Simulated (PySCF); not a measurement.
# C4H12Sn: NMR shieldings, spin-spin couplings, relativistic core levels

Wanted: NMR shieldings, spin-spin couplings, relativistic core levels for C4H12Sn (`[CH3][Sn]([CH3])([CH3])[CH3]`).

Computed with PySCF 2.14.0 and routines of our own; the level stands in each step. Atoms count from 0.

## 1. The system as given

17 atoms, charge 0, multiplicity 1; geometry from: GFN2-xTB.

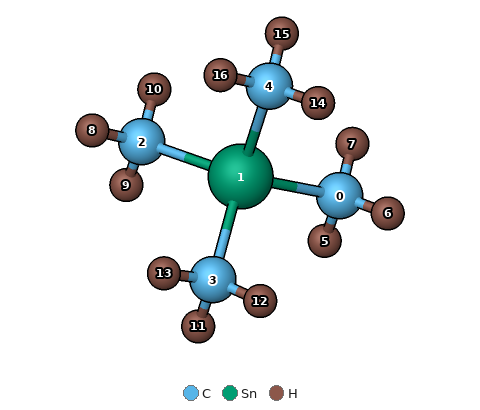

The starting geometry (carbon blue, tin teal, hydrogen brown); sticks join atoms by distance alone.

## 2. Relaxing the molecule at PBE0-D3(BJ)/def2-SVP

What the job is given:

```
{"job": {"xc": "PBE0", "basis": "def2-SVP", "d3": "d3bj", "grid": 1, "maxiter": 30, "shake": 0.01, "kind": "geom"}, "charge": 0, "multiplicity": 1}
C     -0.530920    -1.450550    -1.573500
Sn    -0.006910    -0.005520    -0.003150
C     -0.062130     2.035590    -0.820020
C     -1.393140    -0.152070     1.656730
C      2.015090    -0.463830     0.715890
H     -1.551200    -1.207800    -1.950910
H     -0.525990    -2.440920    -1.195210
H      0.158790    -1.354440    -2.411930
H      0.232100     2.760120    -0.027450
H     -1.037110     2.281910    -1.160550
H      0.645610     2.128550    -1.627570
H     -2.424860     0.069650     1.326760
H     -1.446470    -1.145610     2.064840
H     -1.184770     0.548450     2.453190
H      2.052560    -1.471530     1.133490
H      2.736470    -0.371080    -0.073640
H      2.306360     0.250890     1.503200
```

Started as:

```console
OMP_NUM_THREADS=1 python heavy_run.py task.json out
```

The driver reads the jobs from task.json and runs them one after another.

Output:

```text
step   0  E = -373.63037591  max force = 0.037269
step   1  E = -373.63531489  max force = 0.010333
step   2  E = -373.63590408  max force = 0.001901
step   3  E = -373.63606222  max force = 0.001380
step   4  E = -373.63610453  max force = 0.000923
step   5  E = -373.63612685  max force = 0.000720
step   6  E = -373.63613755  max force = 0.000491
step   7  E = -373.63614252  max force = 0.000192
optimisation converged
```

Run time: 71 s. Hardware: 1 thread of Intel Xeon Platinum 8488C, shared host; peak memory 0.59 GiB.

Step by step:

```csv
step,energy from step 0 (eV),largest force component (eV/Å)
0,0.0000,1.9164
1,-0.1344,0.5313
2,-0.1504,0.0978
3,-0.1547,0.0710
4,-0.1559,0.0475
5,-0.1565,0.0370
6,-0.1568,0.0252
7,-0.1569,0.0099
```

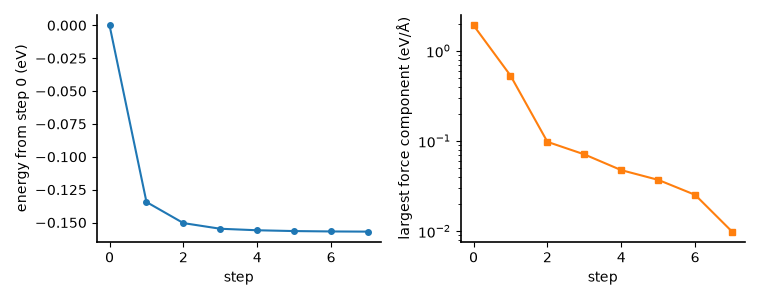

Energy and force, step by step.

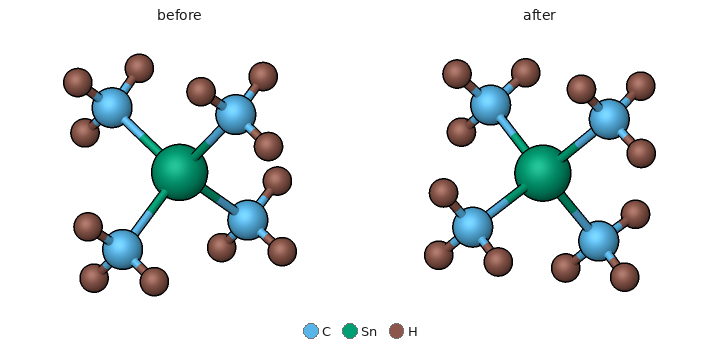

Before and after, at one scale.

Distances of close pairs at the start and the end, largest changes first:

```csv
bond,before (Å),after (Å),change (Å)
Sn1–C2,2.199,2.157,-0.042
C0–Sn1,2.197,2.157,-0.041
C0–H6,1.060,1.100,+0.040
C2–H9,1.062,1.100,+0.038
Sn1–C4,2.194,2.157,-0.037
C4–H15,1.073,1.100,+0.026
C3–H12,1.075,1.100,+0.024
C2–H10,1.078,1.100,+0.022
```

The next job starts from the end point, and lists it.

```csv
at the end point,value
"rotational constants (GHz, main isotopes)","2.416, 2.412, 2.408"
dipole moment (D),0.01
```

## 3. NMR shieldings: PBE0/pcJ-1 Sn:dyall-v2z, spin–orbit

What the job is given:

```
{"job": {"kind": "hnmr", "xc": "PBE0", "basis": {"default": "pcJ-1", "Sn": "dyall-v2z"}, "rel": "so"}, "charge": 0, "multiplicity": 1}
C     -0.053769    -1.608585    -1.432421
Sn     0.001755     0.002928    -0.000201
C     -0.166451     1.887610    -1.036044
C     -1.644027    -0.212394     1.378255
C      1.860947    -0.061849     1.092049
H     -0.986793    -1.574149    -2.013612
H      0.000423    -2.579036    -0.917139
H      0.794483    -1.534827    -2.128597
H     -0.003906     2.725823    -0.342944
H     -1.167312     1.990862    -1.480659
H      0.580926     1.949684    -1.840667
H     -2.600855    -0.056778     0.858713
H     -1.645928    -1.220239     1.818721
H     -1.564187     0.524185     2.191268
H      1.962266    -1.021633     1.619518
H      2.715398     0.054328     0.409291
H      1.893922     0.749324     1.834187
```

Level: PBE0/pcJ-1 Sn:dyall-v2z GIAO NMR shielding, X2C with spin-orbit coupling, screened-nuclear two-electron part, Gaussian nuclei, gas phase.

Output:

```text
spin-free SCF
coarse grid: 58416 points
cycle   1  E = -6335.6834437560  dE = -3.651e-01  |g| = 5.782e-01  |ddm| = 3.157e+00
cycle   2  E = -6335.6597194875  dE =  2.372e-02  |g| = 6.402e-01  |ddm| = 9.241e-01
cycle   3  E = -6335.7643993293  dE = -1.047e-01  |g| = 4.515e-02  |ddm| = 5.101e-01
cycle   4  E = -6335.7645082751  dE = -1.089e-04  |g| = 3.245e-02  |ddm| = 4.246e-02
cycle   5  E = -6335.7645879555  dE = -7.968e-05  |g| = 6.226e-04  |ddm| = 1.762e-02
cycle   6  E = -6335.7645880536  dE = -9.814e-08  |g| = 2.684e-04  |ddm| = 1.193e-03
final grid: 123344 points
cycle   7  E = -6335.7652775568  dE = -2.851e-06  |g| = 2.981e-03  |ddm| = 1.808e-03
cycle   8  E = -6335.7652775529  dE =  3.860e-09  |g| = 4.137e-04  |ddm| = 5.359e-04
cycle   9  E = -6335.7652775480  dE =  4.972e-09  |g| = 4.811e-04  |ddm| = 5.684e-04
cycle  10  E = -6335.7652775696  dE = -2.168e-08  |g| = 1.810e-05  |ddm| = 2.889e-04
cycle  11  E = -6335.7652775697  dE = -8.276e-11  |g| = 3.940e-06  |ddm| = 1.807e-05
converged SCF energy = -6335.7652775697
two-component SCF
cycle   1  E = -6335.1172758096  dE = -6.335e+03  |FDS-SDF| = 9.771e+01
cycle   2  E = -6336.6009606856  dE = -1.484e+00  |FDS-SDF| = 3.261e-01
cycle   3  E = -6336.6014276150  dE = -4.669e-04  |FDS-SDF| = 1.098e-02
cycle   4  E = -6336.6014325018  dE = -4.887e-06  |FDS-SDF| = 6.398e-03
cycle   5  E = -6336.6014340386  dE = -1.537e-06  |FDS-SDF| = 1.352e-03
cycle   6  E = -6336.6014342098  dE = -1.711e-07  |FDS-SDF| = 2.894e-04
cycle   7  E = -6336.6014342246  dE = -1.477e-08  |FDS-SDF| = 5.808e-05
converged, E = -6336.6014342246

Field gradients (au) and densities at the nuclei (bohr^-3)
atom        Vxx        Vyy        Vzz        centre      nuclear mean
  0 C      0.0050     0.0056    -0.0106        125.723        125.721
  1 Sn    -0.0010    -0.0089     0.0099     188486.289     183406.249
  2 C      0.0045     0.0052    -0.0097        125.723        125.721
  3 C      0.0051     0.0052    -0.0103        125.723        125.721
  4 C      0.0046     0.0052    -0.0098        125.723        125.721
  5 H     -0.1439    -0.1503     0.2942          0.466          0.466
  6 H     -0.1437    -0.1500     0.2937          0.466          0.466
  7 H     -0.1439    -0.1503     0.2942          0.466          0.466
  8 H     -0.1439    -0.1504     0.2943          0.466          0.466
  9 H     -0.1437    -0.1501     0.2938          0.466          0.466
 10 H     -0.1438    -0.1502     0.2939          0.466          0.466
 11 H     -0.1439    -0.1503     0.2941          0.466          0.466
 12 H     -0.1438    -0.1502     0.2941          0.466          0.466
 13 H     -0.1437    -0.1502     0.2939          0.466          0.466
 14 H     -0.1438    -0.1502     0.2941          0.466          0.466
 15 H     -0.1438    -0.1503     0.2940          0.466          0.466
 16 H     -0.1438    -0.1501     0.2940          0.466          0.466
without picture change
  1 Sn                           0.0110                    399741.176

Core orbital energies (eV)
atom   shell        mean    spread
  1 Sn 1s       -29053.591   0.000
  1 Sn 2s        -4408.689   0.000
  1 Sn 3s         -860.237   0.000
  1 Sn 4s         -139.602   0.000
  1 Sn 5s          -16.378   0.000
  1 Sn 2p1/2     -4114.770   0.000
  1 Sn 2p3/2     -3884.554   0.000
  1 Sn 3p1/2      -740.657   0.000
  1 Sn 3p3/2      -698.146   0.000
  1 Sn 4p1/2       -99.323   0.000
  1 Sn 4p3/2       -91.654   0.000
  1 Sn 3d3/2      -487.429   0.000
  1 Sn 3d5/2      -478.788   0.001
  1 Sn 4d3/2       -28.331   0.000
  1 Sn 4d5/2       -27.267   0.080

Shielding tensors (ppm)
atom      isotropic    diamagn.    paramagn.     s11        s22        s33       span
  0 C       195.24      251.23      -55.99     193.52     195.29     196.92       3.40
  1 Sn     3395.27     4737.42    -1342.14    3393.46    3395.57    3396.80       3.34
  2 C       195.25      251.23      -55.98     193.83     194.88     197.04       3.21
  3 C       195.18      251.24      -56.06     193.82     194.73     196.99       3.17
  4 C       195.23      251.23      -55.99     193.71     195.10     196.89       3.18
  5 H        31.23       30.58        0.65      24.95      28.21      40.54      15.59
  6 H        31.27       30.59        0.68      24.96      28.22      40.62      15.66
  7 H        31.27       30.58        0.69      24.97      28.19      40.63      15.66
  8 H        31.24       30.56        0.67      24.91      28.22      40.58      15.67
  9 H        31.26       30.58        0.68      24.93      28.25      40.61      15.67
 10 H        31.25       30.57        0.68      24.92      28.24      40.58      15.66
 11 H        31.27       30.59        0.67      24.95      28.24      40.61      15.67
 12 H        31.26       30.59        0.66      24.94      28.24      40.59      15.64
 13 H        31.24       30.57        0.66      24.92      28.22      40.56      15.64
 14 H        31.24       30.57        0.67      24.94      28.21      40.56      15.62
 15 H        31.24       30.56        0.68      24.95      28.18      40.58      15.64
 16 H        31.28       30.59        0.69      24.98      28.22      40.63      15.65
```

It took 4.6 min on 1 thread of Intel Xeon Platinum 8488C, shared host; peak memory 2.1 GiB.

From this job:

```csv
quantity,value
energy from spin-orbit coupling,-0.8362 Eh
```

The fields below are evaluated on a grid from the run's orbitals.

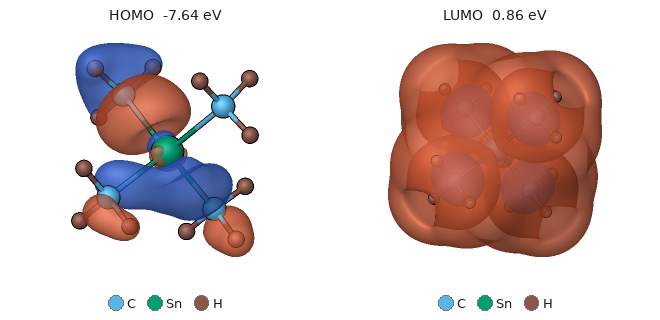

PBE0/dyall-v2z+pcJ-1 orbitals near the gap, drawn at the value that encloses 70 % of each; the two colours are the two signs.

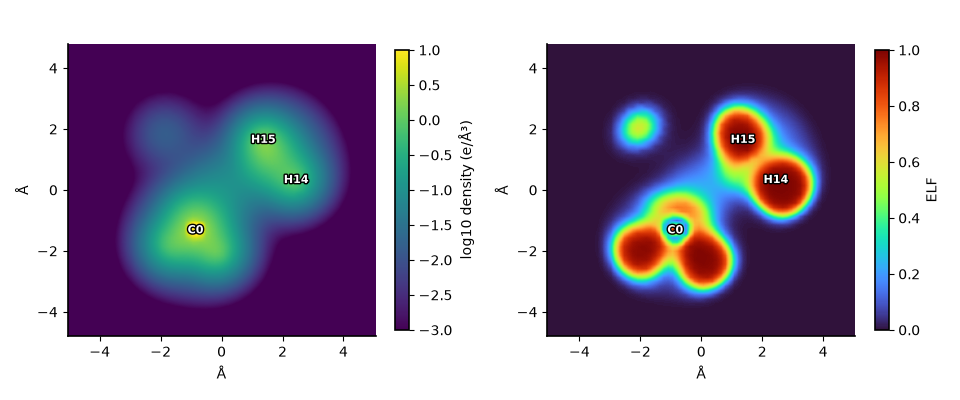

Density (left) and ELF (right) in a plane through or near 3 of the atoms.

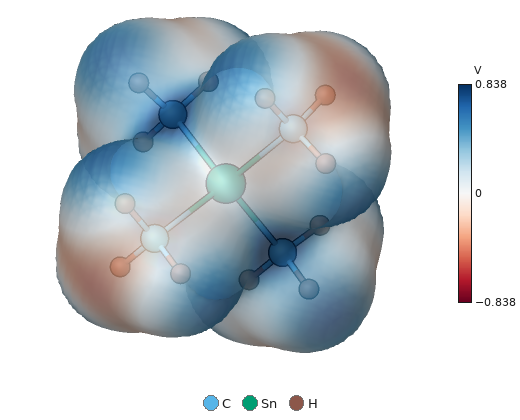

The potential that a unit positive charge feels on the 0.002 e/bohr³ surface, from -0.37 to 0.84 V.

## 4. Spin-spin couplings: PBE0/pcJ-1 Sn:dyall-v2z, spin–orbit

Settings changed since step 3:

```diff
@@ -1,2 +1,2 @@
-{"job": {"kind": "hnmr", "xc": "PBE0", "basis": {"default": "pcJ-1", "Sn": "dyall-v2z"}, "rel": "so"}, "charge": 0, "multiplicity": 1}
+{"job": {"kind": "hj", "xc": "PBE0", "basis": {"default": "pcJ-1", "Sn": "dyall-v2z"}, "rel": "so", "atoms": [1]}, "charge": 0, "multiplicity": 1}
 C     -0.053769    -1.608585    -1.432421
```

Level: PBE0/pcJ-1 Sn:dyall-v2z indirect spin-spin coupling, X2C with spin-orbit coupling, screened-nuclear two-electron part, Gaussian nuclei, gas phase.

Output:

```text
spin-free SCF
coarse grid: 58416 points
cycle   1  E = -6335.6834437560  dE = -3.651e-01  |g| = 5.782e-01  |ddm| = 3.157e+00
cycle   2  E = -6335.6597194875  dE =  2.372e-02  |g| = 6.402e-01  |ddm| = 9.241e-01
cycle   3  E = -6335.7643993293  dE = -1.047e-01  |g| = 4.515e-02  |ddm| = 5.101e-01
cycle   4  E = -6335.7645082751  dE = -1.089e-04  |g| = 3.245e-02  |ddm| = 4.246e-02
cycle   5  E = -6335.7645879555  dE = -7.968e-05  |g| = 6.226e-04  |ddm| = 1.762e-02
cycle   6  E = -6335.7645880536  dE = -9.814e-08  |g| = 2.684e-04  |ddm| = 1.193e-03
final grid: 123344 points
cycle   7  E = -6335.7652775568  dE = -2.851e-06  |g| = 2.981e-03  |ddm| = 1.808e-03
cycle   8  E = -6335.7652775529  dE =  3.860e-09  |g| = 4.137e-04  |ddm| = 5.359e-04
cycle   9  E = -6335.7652775480  dE =  4.972e-09  |g| = 4.811e-04  |ddm| = 5.684e-04
cycle  10  E = -6335.7652775696  dE = -2.168e-08  |g| = 1.810e-05  |ddm| = 2.889e-04
cycle  11  E = -6335.7652775697  dE = -8.276e-11  |g| = 3.940e-06  |ddm| = 1.807e-05
converged SCF energy = -6335.7652775697
two-component SCF
cycle   1  E = -6335.1172758096  dE = -6.335e+03  |FDS-SDF| = 9.771e+01
cycle   2  E = -6336.6009606856  dE = -1.484e+00  |FDS-SDF| = 3.261e-01
cycle   3  E = -6336.6014276150  dE = -4.669e-04  |FDS-SDF| = 1.098e-02
cycle   4  E = -6336.6014325018  dE = -4.887e-06  |FDS-SDF| = 6.398e-03
cycle   5  E = -6336.6014340386  dE = -1.537e-06  |FDS-SDF| = 1.352e-03
cycle   6  E = -6336.6014342098  dE = -1.711e-07  |FDS-SDF| = 2.894e-04
cycle   7  E = -6336.6014342246  dE = -1.477e-08  |FDS-SDF| = 5.808e-05
converged, E = -6336.6014342246

Indirect spin-spin couplings
  i        j     bonds      J/Hz   K/1e19 T2/J   anisotropy/Hz
  1 119Sn   0  13C    1     -301.82      266.42      -605.4
  1 119Sn   2  13C    1     -302.43      266.96      -605.6
  1 119Sn   3  13C    1     -301.75      266.36      -605.1
  1 119Sn   4  13C    1     -302.13      266.70      -605.8
  1 119Sn   5   1H    2       45.82      -10.17       -58.3
  1 119Sn   6   1H    2       46.12      -10.24       -58.6
  1 119Sn   7   1H    2       45.51      -10.10       -58.3
  1 119Sn   8   1H    2       45.51      -10.10       -58.5
  1 119Sn   9   1H    2       45.94      -10.20       -59.0
  1 119Sn  10   1H    2       46.08      -10.23       -58.9
  1 119Sn  11   1H    2       45.84      -10.18       -58.7
  1 119Sn  12   1H    2       45.64      -10.13       -58.6
  1 119Sn  13   1H    2       45.65      -10.14       -58.5
  1 119Sn  14   1H    2       45.95      -10.20       -58.6
  1 119Sn  15   1H    2       45.45      -10.09       -58.3
  1 119Sn  16   1H    2       46.33      -10.29       -58.9
```

It took 3.4 min on 1 thread of Intel Xeon Platinum 8488C, shared host; peak memory 1.6 GiB.

From this job:

```csv
quantity,value
energy from spin-orbit coupling,-0.8362 Eh
```

## 5. Relativistic core levels: PBE0/pcJ-1 Sn:dyall-v2z, spin–orbit

Settings changed since step 4:

```diff
@@ -1,2 +1,2 @@
-{"job": {"kind": "hj", "xc": "PBE0", "basis": {"default": "pcJ-1", "Sn": "dyall-v2z"}, "rel": "so", "atoms": [1]}, "charge": 0, "multiplicity": 1}
+{"job": {"kind": "hxps", "xc": "PBE0", "basis": {"default": "pcJ-1", "Sn": "dyall-v2z"}, "rel": "so", "holes": [[1, "3d"], [1, "4d"]]}, "charge": 0, "multiplicity": 1}
 C     -0.053769    -1.608585    -1.432421
```

Level: PBE0/pcJ-1 Sn:dyall-v2z core ionisation, delta-SCF with one localised hole, X2C with spin-orbit coupling, screened-nuclear two-electron part, Gaussian nuclei, gas phase.

Output:

```text
spin-free SCF
coarse grid: 58416 points
cycle   1  E = -6335.6834437560  dE = -3.651e-01  |g| = 5.782e-01  |ddm| = 3.157e+00
cycle   2  E = -6335.6597194875  dE =  2.372e-02  |g| = 6.402e-01  |ddm| = 9.241e-01
cycle   3  E = -6335.7643993293  dE = -1.047e-01  |g| = 4.515e-02  |ddm| = 5.101e-01
cycle   4  E = -6335.7645082751  dE = -1.089e-04  |g| = 3.245e-02  |ddm| = 4.246e-02
cycle   5  E = -6335.7645879555  dE = -7.968e-05  |g| = 6.226e-04  |ddm| = 1.762e-02
cycle   6  E = -6335.7645880536  dE = -9.814e-08  |g| = 2.684e-04  |ddm| = 1.193e-03
final grid: 123344 points
cycle   7  E = -6335.7652775568  dE = -2.851e-06  |g| = 2.981e-03  |ddm| = 1.808e-03
cycle   8  E = -6335.7652775529  dE =  3.860e-09  |g| = 4.137e-04  |ddm| = 5.359e-04
cycle   9  E = -6335.7652775480  dE =  4.972e-09  |g| = 4.811e-04  |ddm| = 5.684e-04
cycle  10  E = -6335.7652775696  dE = -2.168e-08  |g| = 1.810e-05  |ddm| = 2.889e-04
cycle  11  E = -6335.7652775697  dE = -8.276e-11  |g| = 3.940e-06  |ddm| = 1.807e-05
converged SCF energy = -6335.7652775697
two-component SCF
cycle   1  E = -6335.1172758096  dE = -6.335e+03  |FDS-SDF| = 9.771e+01
cycle   2  E = -6336.6009606856  dE = -1.484e+00  |FDS-SDF| = 3.261e-01
cycle   3  E = -6336.6014276150  dE = -4.669e-04  |FDS-SDF| = 1.098e-02
cycle   4  E = -6336.6014325018  dE = -4.887e-06  |FDS-SDF| = 6.398e-03
cycle   5  E = -6336.6014340386  dE = -1.537e-06  |FDS-SDF| = 1.352e-03
cycle   6  E = -6336.6014342098  dE = -1.711e-07  |FDS-SDF| = 2.894e-04
cycle   7  E = -6336.6014342246  dE = -1.477e-08  |FDS-SDF| = 5.808e-05
converged, E = -6336.6014342246

Field gradients (au) and densities at the nuclei (bohr^-3)
atom        Vxx        Vyy        Vzz        centre      nuclear mean
  0 C      0.0050     0.0056    -0.0106        125.723        125.721
  1 Sn    -0.0010    -0.0089     0.0099     188486.289     183406.249
  2 C      0.0045     0.0052    -0.0097        125.723        125.721
  3 C      0.0051     0.0052    -0.0103        125.723        125.721
  4 C      0.0046     0.0052    -0.0098        125.723        125.721
  5 H     -0.1439    -0.1503     0.2942          0.466          0.466
  6 H     -0.1437    -0.1500     0.2937          0.466          0.466
  7 H     -0.1439    -0.1503     0.2942          0.466          0.466
  8 H     -0.1439    -0.1504     0.2943          0.466          0.466
  9 H     -0.1437    -0.1501     0.2938          0.466          0.466
 10 H     -0.1438    -0.1502     0.2939          0.466          0.466
 11 H     -0.1439    -0.1503     0.2941          0.466          0.466
 12 H     -0.1438    -0.1502     0.2941          0.466          0.466
 13 H     -0.1437    -0.1502     0.2939          0.466          0.466
 14 H     -0.1438    -0.1502     0.2941          0.466          0.466
 15 H     -0.1438    -0.1503     0.2940          0.466          0.466
 16 H     -0.1438    -0.1501     0.2940          0.466          0.466
without picture change
  1 Sn                           0.0110                    399741.176

Core orbital energies (eV)
atom   shell        mean    spread
  1 Sn 1s       -29053.591   0.000
  1 Sn 2s        -4408.689   0.000
  1 Sn 3s         -860.237   0.000
  1 Sn 4s         -139.602   0.000
  1 Sn 5s          -16.378   0.000
  1 Sn 2p1/2     -4114.770   0.000
  1 Sn 2p3/2     -3884.554   0.000
  1 Sn 3p1/2      -740.657   0.000
  1 Sn 3p3/2      -698.146   0.000
  1 Sn 4p1/2       -99.323   0.000
  1 Sn 4p3/2       -91.654   0.000
  1 Sn 3d3/2      -487.429   0.000
  1 Sn 3d5/2      -478.788   0.001
  1 Sn 4d3/2       -28.331   0.000
  1 Sn 4d5/2       -27.267   0.080

hole in 3d5/2 of atom 1
cycle   1  E = -6317.9441840908  dE = -6.318e+03  |FDS-SDF| = 4.394e+00
cycle   2  E = -6318.0365372742  dE = -9.235e-02  |FDS-SDF| = 3.608e+00
cycle   3  E = -6318.6166877384  dE = -5.802e-01  |FDS-SDF| = 2.007e-01
cycle   4  E = -6318.6213674630  dE = -4.680e-03  |FDS-SDF| = 1.034e-01
cycle   5  E = -6318.6235069329  dE = -2.139e-03  |FDS-SDF| = 1.421e-02
cycle   6  E = -6318.6235489256  dE = -4.199e-05  |FDS-SDF| = 1.757e-03
cycle   7  E = -6318.6235497288  dE = -8.033e-07  |FDS-SDF| = 3.068e-04
cycle   8  E = -6318.6235497563  dE = -2.749e-08  |FDS-SDF| = 4.058e-05
converged, E = -6318.6235497563
hole in 4d5/2 of atom 1
cycle   1  E = -6335.2991954879  dE = -6.335e+03  |FDS-SDF| = 1.069e+00
cycle   2  E = -6335.3358298940  dE = -3.663e-02  |FDS-SDF| = 1.211e+00
cycle   3  E = -6335.4761557679  dE = -1.403e-01  |FDS-SDF| = 9.402e-02
cycle   4  E = -6335.4776128460  dE = -1.457e-03  |FDS-SDF| = 2.116e-02
cycle   5  E = -6335.4776601766  dE = -4.733e-05  |FDS-SDF| = 8.768e-03
cycle   6  E = -6335.4776497798  dE =  1.040e-05  |FDS-SDF| = 2.326e-03
cycle   7  E = -6335.4776467519  dE =  3.028e-06  |FDS-SDF| = 9.302e-04
cycle   8  E = -6335.4776465980  dE =  1.539e-07  |FDS-SDF| = 2.120e-04
cycle   9  E = -6335.4776466538  dE = -5.581e-08  |FDS-SDF| = 9.065e-05
converged, E = -6335.4776466538

Core binding energies (eV)
atom   line    delta-SCF   -orbital   splitting
  1 Sn 3d5/2     489.203     478.79     8.641
  1 Sn 4d5/2      30.594      27.27     1.064
```

It took 4 min on 1 thread of Intel Xeon Platinum 8488C, shared host; peak memory 1.9 GiB.

In short:

```csv
quantity,value
energy from spin-orbit coupling,-0.8362 Eh
```

## 6. What came out

```
                                                                     quantity                                                   value
                                         rotational constants (main isotopes)                                    2.42, 2.41, 2.41 GHz
energy from spin-orbit coupling (step 3, PBE0/pcJ-1 Sn:dyall-v2z, spin–orbit)                                              -0.8362 Eh
                     shieldings (step 3, PBE0/pcJ-1 Sn:dyall-v2z, spin–orbit)  C0 195.2, Sn1 3395.3, C2 195.3, C3 195.2, C4 195.2 ppm
                                        surface potential, least and greatest                                      -0.37 V and 0.84 V
energy from spin-orbit coupling (step 4, PBE0/pcJ-1 Sn:dyall-v2z, spin–orbit)                                              -0.8362 Eh
       largest reduced coupling (step 4, PBE0/pcJ-1 Sn:dyall-v2z, spin–orbit)                Sn1–C2: J = -302.4 Hz, K = 267·10¹⁹ T²/J
       Sn1 3d5/2 binding energy (step 5, PBE0/pcJ-1 Sn:dyall-v2z, spin–orbit)                                489.2 eV, 3d3/2 497.8 eV
       Sn1 4d5/2 binding energy (step 5, PBE0/pcJ-1 Sn:dyall-v2z, spin–orbit)                                  30.6 eV, 4d3/2 31.7 eV
energy from spin-orbit coupling (step 5, PBE0/pcJ-1 Sn:dyall-v2z, spin–orbit)                                              -0.8362 Eh
```

**Reading.** The optimisation took 7 steps and gained 0.157 eV; among the close pairs (by a distance rule), Sn1–C2 changed most, from 2.199 to 2.157 Å.
